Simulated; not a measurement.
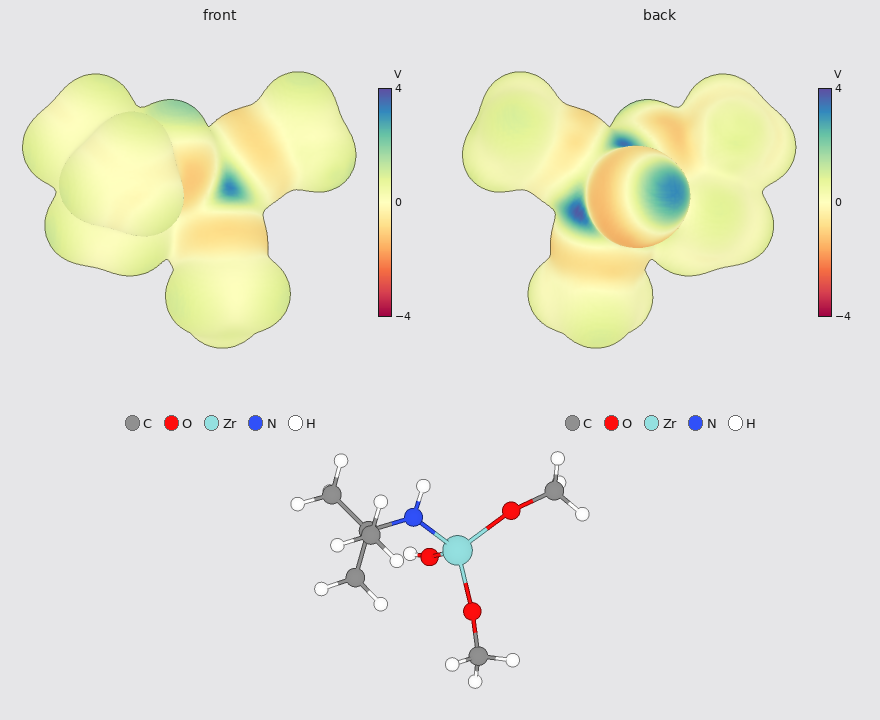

Figure 1: C₆H₁₇NO₃Zr (SMILES C[O][Zr]([OH])([NH]C(C)(C)C)[O]C). The molecular electrostatic potential painted on the density surface at 0.004 e/bohr³, seen from the front and from behind; the colour scale runs from red (negative) to blue (positive). The bare structure is drawn below in the same view.

Geometry: PBE0-D4/def2-TZVP; core potentials replace the inner electrons of Zr.

Method: RKS PBE0-D4/def2-TZVPP.

The calculation's input:

```
crystal:
  periodic: [false, false, false]
  atoms:
    - {symbol: C, position_ang: [-0.905386, 1.235147, -4.054262]}
    - {symbol: O, position_ang: [-0.773420, 0.709576, -2.777470]}
    - {symbol: Zr, position_ang: [-0.600850, -0.425357, -1.233396]}
    - {symbol: O, position_ang: [-2.207271, -1.480544, -0.943267]}
    - {symbol: N, position_ang: [-0.291243, 0.886990, 0.307277]}
    - {symbol: C, position_ang: [-0.003988, 0.662301, 1.716357]}
    - {symbol: C, position_ang: [0.021771, -0.842592, 1.963570]}
    - {symbol: C, position_ang: [-1.091427, 1.299964, 2.580411]}
    - {symbol: C, position_ang: [1.355620, 1.259421, 2.078148]}
    - {symbol: O, position_ang: [0.903893, -1.625869, -1.385663]}
    - {symbol: C, position_ang: [1.953678, -2.527025, -1.369696]}
    - {symbol: H, position_ang: [-1.875327, 0.968348, -4.489391]}
    - {symbol: H, position_ang: [-0.116835, 0.861112, -4.717324]}
    - {symbol: H, position_ang: [-0.834759, 2.328241, -4.025054]}
    - {symbol: H, position_ang: [-3.042212, -1.804387, -0.622822]}
    - {symbol: H, position_ang: [-0.324466, 1.880274, 0.103795]}
    - {symbol: H, position_ang: [0.220930, -1.063725, 3.014178]}
    - {symbol: H, position_ang: [-0.940806, -1.295416, 1.704466]}
    - {symbol: H, position_ang: [0.804728, -1.321002, 1.367301]}
    - {symbol: H, position_ang: [-1.136575, 2.378600, 2.404461]}
    - {symbol: H, position_ang: [-0.900772, 1.140818, 3.645704]}
    - {symbol: H, position_ang: [-2.067293, 0.876259, 2.333074]}
    - {symbol: H, position_ang: [1.362123, 2.337329, 1.892365]}
    - {symbol: H, position_ang: [1.595400, 1.098652, 3.133275]}
    - {symbol: H, position_ang: [2.140756, 0.806907, 1.468421]}
    - {symbol: H, position_ang: [1.588852, -3.555290, -1.479576]}
    - {symbol: H, position_ang: [2.510892, -2.463944, -0.426279]}
    - {symbol: H, position_ang: [2.653976, -2.324778, -2.188600]}
basis:
  gaussian: {orbitals: def2-TZVPP}
hamiltonian: {xc: pbe0, dispersion: d4}
output: {orbitals: {seedname: orbitals}}
```

Command:

```sh
dft run in.yaml --threads 10 --pin off --events-out ev --progress --plain --max-ram 110592MiB --backend cuda --devices 0, --max-vram 75GiB
```

Where is the surface potential most negative and most positive?

Answer. The most negative region (about −1.4 V, or −32 kcal/mol for a unit charge) lies over O4, the most positive (about +3.2 V, or +74 kcal/mol for a unit charge) over Zr3. O4 is a likely acceptor of a hydrogen bond.

Timing: the PBE0-D4/def2-TZVPP single point behind this (28 atoms in its input) took 2.3 s (wall time) on one NVIDIA H100 GPU, with 10 threads of AMD EPYC 7R13. The host was shared with other jobs. The program was a development build.
